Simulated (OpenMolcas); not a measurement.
Single-point calculation of PH

PH, computed with CASPT2/pcseg-0 (OpenMolcas 26.06).

The geometry is that of the parent species in another charge or spin state. The geometry comes from this level: PBE0-D4/def2-TZVP.

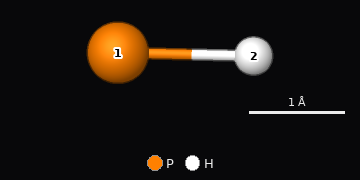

Figure 1. The input geometry (ball-and-stick view, seen at an oblique angle; atoms are numbered from 1 in the order of the input). Bond lengths as drawn: H–P 1.43 Å.

## The input
```
* HP CASPT2

&gateway
 baslib = $CurrDir
 coord = struct.xyz
 basis = pcseg-0
 group = NoSym

&seward

&rasscf
 fileorb = $CurrDir/step2.RasOrb
 spin = 1
 nactel = 6 0 0
 inactive = 5
 ras2 = 5
 orblisting = Nothing

&caspt2
 ipea = 0
 imaginary = 0.1
 frozen = 5
```

## File struct.xyz
```
2

P      0.000000     0.000000    -0.014610
H      0.000000     0.000000     1.413680
```

Machine: 1 thread of Arm Neoverse V1, 24 GiB of memory available, shared host.

Launch command:
```bash
export MOLCAS_MEM=1860
pymolcas step4.input > step4.log
```

## What the program printed
```
--- Start Module: gateway ---

                                              &GATEWAY

                       available to each process: 1.9 GB of memory, 1 thread

 Basis Set     1 Label: P.PCSEG-0
 Basis set is read from library:.
 basistype.tbl is not found

 Basis Set     2 Label: H.PCSEG-0
 Basis set is read from library:.
 basistype.tbl is not found

++    Symmetry information:
      ---------------------

                    Character Table for C1

                             E
                    a        1  x, y, xy, Rz, z, xz, Ry, yz, Rx, I
--

++    Basis set information:
      ----------------------

      Basis set label: P.PCSEG-0.........

      Electronic valence basis set:
      ------------------
      Associated Effective Charge  15.000000 au
      Associated Actual Charge     15.000000 au
      Nuclear Model: Point charge

      Shell  nPrim  nBasis  Cartesian Spherical Contaminant
         s       9       4        X
         p       6       3        X

      Basis set label: H.PCSEG-0.........

      Electronic valence basis set:
      ------------------
      Associated Effective Charge   1.000000 au
      Associated Actual Charge      1.000000 au
      Nuclear Model: Point charge

      Shell  nPrim  nBasis  Cartesian Spherical Contaminant
         s       3       2        X
--

++    Molecular structure info:
      -------------------------

                    ************************************************
                    **** Cartesian Coordinates / bohr, angstrom ****
                    ************************************************

     Center  Label                x              y              z                     x              y              z
        1      P1               0.000000       0.000000      -0.027609              0.000000       0.000000      -0.014610
        2      H2               0.000000       0.000000       2.671468              0.000000       0.000000       1.413680
--

            Nuclear Potential Energy              5.55745553 au

--- Stop Module: gateway /rc=_RC_ALL_IS_WELL_ ---

--- Start Module: seward ---

                                              &SEWARD

                       available to each process: 1.9 GB of memory, 1 thread

               SEWARD will generate:
                  Multipole Moment integrals up to order  2
                  Kinetic Energy integrals
                  Nuclear Attraction integrals (point charge)
                  One-Electron Hamiltonian integrals
                  Velocity integrals
                  Orbital angular momentum around (  0.0000   0.0000   0.0574 )
                  Velocity quadrupole around (  0.0000   0.0000   0.0574 )
                  Two-Electron Repulsion integrals

                   Integrals are discarded if absolute value <: 1.00E-14
                   Integral cutoff threshold is set to       <: 1.00E-16

            Nuclear Potential Energy              5.55745553 au

      Basis set specifications :
      Symmetry species         a
      Basis functions           15

--- Stop Module: seward /rc=_RC_ALL_IS_WELL_ ---

--- Start Module: rasscf ---

                                              &RASSCF

                       available to each process: 1.9 GB of memory, 1 thread

      Header of the ONEINT file:
      --------------------------

      OrdInt status: non-squared

      Cartesian coordinates in angstrom:
      -----------------------------------------------------
      No.  Label        X            Y            Z
      -----------------------------------------------------
       1   P1         0.00000000   0.00000000  -0.01461000
       2   H2         0.00000000   0.00000000   1.41368000
      -----------------------------------------------------
      Nuclear repulsion energy =    5.55745553

++    Wave function specifications:
      -----------------------------

      Number of closed shell electrons          10
      Number of electrons in active shells       6
      Max number of holes in RAS1 space          0
      Max nr of electrons in RAS3 space          0
      Number of inactive orbitals                5
      Number of active orbitals                  5
      Number of secondary orbitals               5
      Spin quantum number                      0.0
      State symmetry                             1
--

++    Orbital specifications:
      -----------------------

      Symmetry species                           1
                                                 a
      Frozen orbitals                            0
      Inactive orbitals                          5
      Active orbitals                            5
      RAS1 orbitals                              0
      RAS2 orbitals                              5
      RAS3 orbitals                              0
      Secondary orbitals                         5
      Deleted orbitals                           0
      Number of basis functions                 15
--

++    CI expansion specifications:
      ----------------------------

      Number of CSFs                            50
      Number of spin combinations               55
      Number of determinants                   100
      Number of root(s) required                 1
      Root chosen for geometry opt.              1
      CI root used                               1

      highest root included in the CI            1
      max. size of the explicit Hamiltonian     50
--

++    Optimization specifications:
      ----------------------------

      RASSCF algorithm: Conventional
      Maximum number of macro iterations       200
      Maximum number of SX iterations          100
      Threshold for RASSCF energy            1.000E-08
      Threshold for max MO rotation          1.000E-01
      Threshold for max BLB element          1.000E-04
      Level shift parameter                  5.000E-01
      Make Quasi-Newton update
--

      The MO-coefficients are taken from the file:
      step2.RasOrb
      Title: RASSCF average (pseudo-natural) orbitals

      Total molecular charge    0.00

      ************************************************************************************************************************
      *                                            Wave function control section                                             *
      ************************************************************************************************************************

                                         RASSCF iterations: Energy and convergence statistics
                                         ----------------------------------------------------

          iter iter root      energy       change     param      element    value   shift minimum  type update hh:mm:ss
 Nr of preliminary CI iterations:   1
        1   1    2    1  -340.81250698    0.00E+00  -3.53E-06    7  12 1  7.73E-07   0.00   0.00    SX    NO    0:00:00
        2   1    2    1  -340.81250698   -2.10E-12   1.01E-06    7  12 1  2.27E-07   0.00   0.00    SX    NO    0:00:00
        3   1    2    1  -340.81250698    6.25E-13   2.41E-07    7  12 1  7.15E-08   0.00   0.00    SX    NO    0:00:00
        4   1    1    1  -340.81250698    4.55E-13   0.00E+00    7  12 1  2.47E-08   0.00   0.00    SX    NO    0:00:00
      Convergence after  4 iterations
        5   1    1    1  -340.81250698   -5.68E-13   0.00E+00    7  12 1  2.47E-08   0.00   0.00    SX    NO    0:00:00

      ************************************************************************************************************************
                                                      Wave function printout:
                       occupation of active orbitals, and spin coupling of open shells (u,d: Spin up or down)
      ************************************************************************************************************************

      Note: transformation to natural orbitals
      has been made, which may change the order of the CSFs.

      printout of CI-coefficients larger than  0.05 for root  1
      energy=    -340.812507
      conf/sym  11111     Coeff  Weight
             2  22ud0  -0.99245 0.98495
            27  20ud2   0.12095 0.01463

      Natural orbitals and occupation numbers for root  1
      sym 1:   1.999208   1.970742   1.000000   1.000000   0.030050

      ************************************************************************************************************************
      *                                                    Final results                                                     *
      ************************************************************************************************************************

++    Final optimization conditions:
      ------------------------------

      Average CI energy                            -340.81250698
      RASSCF energy for state  1                   -340.81250698
      Super-CI energy                                 0.00000000
      RASSCF energy change                           -0.00000000
      Max change in MO coefficients               0.000E+00
      Max non-diagonal density matrix element     0.000E+00
      Maximum BLB matrix element                  2.473E-08
      (orbital pair   7,  12 in symmetry   1)
      Norm of electronic gradient            4.459E-08
--

      Final state energy(ies):
      ------------------------

::    RASSCF root number  1 Total energy:   -340.81250698
      Von Neumann Entropy (Root   1) =  1.11252

      Mulliken population analysis for root number:  1
      -----------------------------------------------

++    Molecular charges:
      ------------------

      Mulliken charges per centre
      ---------------------------

                P1      H2
      Total   14.9762  1.0238

      N-E      0.0238 -0.0238

      Total electronic charge=   16.000000

      Total            charge=   -0.000000
--

      Expectation values of various properties for root number:  1
      -----------------------------------------------------------

++    Molecular properties:
      ---------------------

      Charge (e):
                      =   -0.0000
      Dipole Moment (debye):
      Origin of the operator (angstrom)=    0.0000    0.0000    0.0304
                   X=  9.0715E-15               Y=  1.1342E-14               Z=  1.0021E+00           Total=  1.0021E+00
      Quadrupole Moment (debye*angstrom):
      Origin of the operator (angstrom)=    0.0000    0.0000    0.0304
                  XX= -1.4231E+01              XY= -1.2341E-09              XZ= -1.9582E-14              YY= -1.4231E+01
                  YZ= -8.9027E-15              ZZ= -1.4781E+01
      In traceless form (debye*angstrom)
                  XX=  2.7536E-01              XY= -1.8512E-09              XZ= -2.9373E-14              YY=  2.7536E-01
                  YZ= -1.3354E-14              ZZ= -5.5071E-01
--

      Average orbitals are written to the RASORB file
      Natural orbitals for root   1 are written to the RASORB.1 file
      Spin density orbitals for root   1 are written to the SPDORB.1 file

--- Stop Module: rasscf /rc=_RC_ALL_IS_WELL_ ---

--- Start Module: caspt2 ---

                                              &CASPT2

                       available to each process: 1.9 GB of memory, 1 thread

 ###############################################################################
 ###    WARNING: User changed nr of frozen orbitals.                         ###
 ###############################################################################

++    Wave function specifications:
      -----------------------------

      Number of closed shell electrons           0
      Number of electrons in active shells       6
      Max number of holes in RAS1 space          0
      Max number of electrons in RAS3 space      0
      Number of inactive orbitals                0
      Number of active orbitals                  5
      Number of secondary orbitals               5
      Spin quantum number                      0.0
      State symmetry                             1
      Number of CSFs                            50
      Number of CASSCF root(s) available         1
      CASPT2 state passed to geometry opt.       1
      A file JOBMIX will be created
      This is a CASSCF or RASSCF reference function
--

++    Orbital specifications:
      -----------------------

      Symmetry species                           1
                                                 a
      Frozen orbitals                            5
      Inactive orbitals                          0
      Active orbitals                            5
      Secondary orbitals                         5
      Deleted orbitals                           0
      Number of basis functions                 15
--

++    CASPT2 specifications:
      ----------------------

      Type of calculation                        SS-CASPT2
      Fock operator                              state-specific
      IPEA shift                                 0.00
      Real shift                                 0.00
      Imaginary shift                            0.10
      The input orbitals will be transformed to quasi-canonical
--

--------------------------------------------------------------------------------
 Estimated memory requirements:
  POLY3 :                   252780
  RHS:                      259325
  SIGMA :                   252500
  PRPCTL:                        0
 Available workspace:    232489239

++ CASPT2 computation for group   1

********************************************************************************
 Multi-State initialization phase begins for group   1
--------------------------------------------------------------------------------
********************************************************************************
 Compute H0 matrices for state    1
--------------------------------------------------------------------------------
--------------------------------------------------------------------------------
 H0 matrices have been computed.

********************************************************************************
  CASPT2 EQUATION SOLUTION
--------------------------------------------------------------------------------

  Total nr of CASPT2 parameters:
   Before reduction:         950
   After  reduction:         570

 Variance of |WF0>:       0.0449147612

 The contributions to the second order correlation energy in atomic units.
-----------------------------------------------------------------------------------------------------------------------------
  IT.      VJTU        VJTI        ATVX        AIVX        VJAI        BVAT        BJAT        BJAI        TOTAL       RNORM
-----------------------------------------------------------------------------------------------------------------------------
   1     0.000000    0.000000   -0.004564    0.000000    0.000000   -0.014296    0.000000    0.000000   -0.018859    0.002906
   2     0.000000    0.000000   -0.004655    0.000000    0.000000   -0.014341    0.000000    0.000000   -0.018996    0.000238
   3     0.000000    0.000000   -0.004655    0.000000    0.000000   -0.014341    0.000000    0.000000   -0.018996    0.000036
   4     0.000000    0.000000   -0.004654    0.000000    0.000000   -0.014341    0.000000    0.000000   -0.018995    0.000003
-----------------------------------------------------------------------------------------------------------------------------

  FINAL CASPT2 RESULT:

      Reference energy:        -340.8125069793
      E2 (Non-variational):      -0.0189953959
      Shift correction:          -0.0000365300
      E2 (Variational):          -0.0190319259
      Total energy:            -340.8315389052
      Residual norm:              0.0000002598
      Reference weight:           0.99178

      Contributions to the CASPT2 correlation energy
      Active & Virtual Only:         -0.0189953959
      One Inactive Excited:           0.0000000000
      Two Inactive Excited:           0.0000000000

++ Denominators, etc.
--------------------------------------------------------------------------------------------------------------
 Report on small energy denominators, large coefficients, and large energy contributions.
CASE  SYMM ACTIVE-MIX  NON-ACTIVE INDICES          DENOMINATOR     RHS VALUE       COEFFICIENT     CONTRIBUTION
--

   (Skipping property calculation,
    use PROP keyword to activate)
--

  Total CASPT2 energies:
::    CASPT2 Root  1     Total energy:   -340.83153891

  A NEW JOBIPH FILE NAMED 'JOBMIX' IS PREPARED.
********************************************************************************
--- Stop Module: caspt2 /rc=_RC_ALL_IS_WELL_ ---

.##################.
.# Happy landing! #.
.##################.

    Timing: Wall=1.41 User=1.06 System=0.34
```

## Summary

- outcome: converged
- total energy: −340.831539 hartree
- CASSCF energy: −340.812507 hartree
- basis functions: 15
- wall time: 1.7 s
- peak memory: 0.37 GiB
